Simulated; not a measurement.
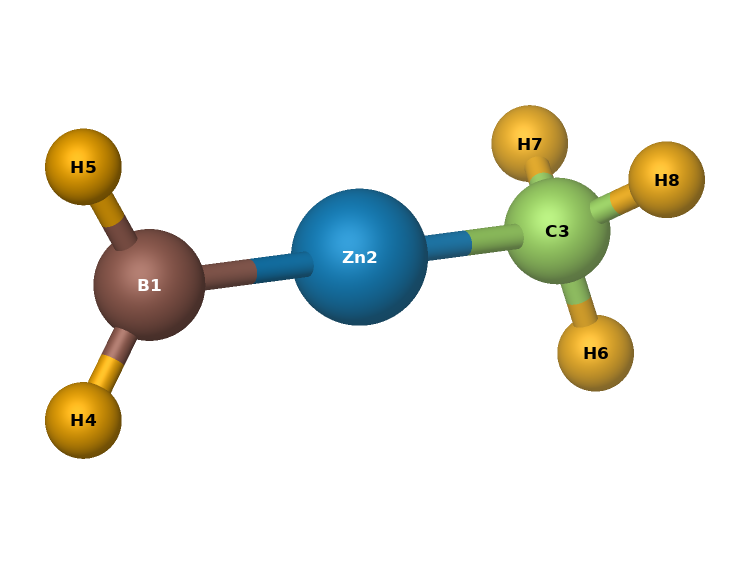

The computed structure is the end point of a PBE0-D4/def2-TZVP optimisation. No frequency run is at hand to confirm it as a minimum.

Question: How are the neighbours of atom 1 arranged?

Answer: B1 has 3 neighbours (Zn2 at 2.08, H4 at 1.20, H5 at 1.20 Å); the arrangement is trigonal planar.

Question: What is the geometry at C3?

Answer: C3 has 4 neighbours (Zn2 at 1.95, H6 at 1.09, H7 at 1.09, H8 at 1.09 Å); the arrangement is tetrahedral.

Question: What is the geometry at Zn2?

Answer: Zn2 has 2 neighbours (B1 at 2.08, C3 at 1.95 Å); the arrangement is linear.

Time and hardware: the PBE0-D4/def2-TZVP run behind this (8 atoms in its input) took 21 s of wall time on 2 threads of Intel Xeon Platinum 8259CL. The host was shared with other jobs. The program was a development build.
